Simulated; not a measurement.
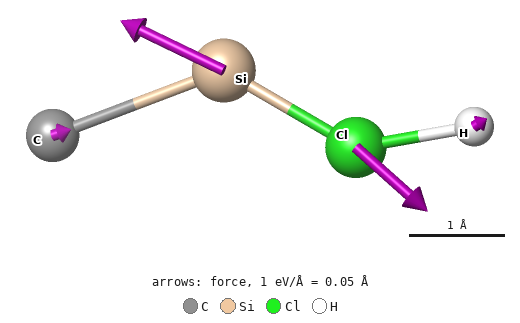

Starting geometry of CHClSi with the computed forces as purple arrows. Style: ball-and-stick. Shown at a tilt.

Level of theory: RKS PBE-D4/def2-SVP. Settings: force threshold 0.03 eV/Å; at most 250 steps.

**Is this structure relaxed? If not, where do the atoms go?**

It isn't relaxed: the largest force vector, on the Si atom, is 24.99 eV/Å. The final displacements have little in common with the starting forces (cosine between the two patterns 0.22). Over 26 accepted moves (30 points after the start) the energy falls by 571.3 kJ/mol. The largest force component goes from 21 to 0.011 eV/Å. The line search rejected the trial steps at points 12, 15, 21, 26 of the run, counted from 0. The Cl atom moves most after the best rigid fit: 1.24 Å. Largest moves by element: Cl 1.24 Å, H 0.84 Å, Si 0.47 Å, C 0.14 Å. Near-neighbour distances that change, for instance: Cl–Si 1.652 → 2.839 Å, C–Si 2.026 → 1.674 Å, Cl–H 1.330 → 1.303 Å. Bonds break: Cl–Si (1.65 → 2.84 Å). Cost: 21 s on 2 threads of Arm Neoverse V2, on a shared host.
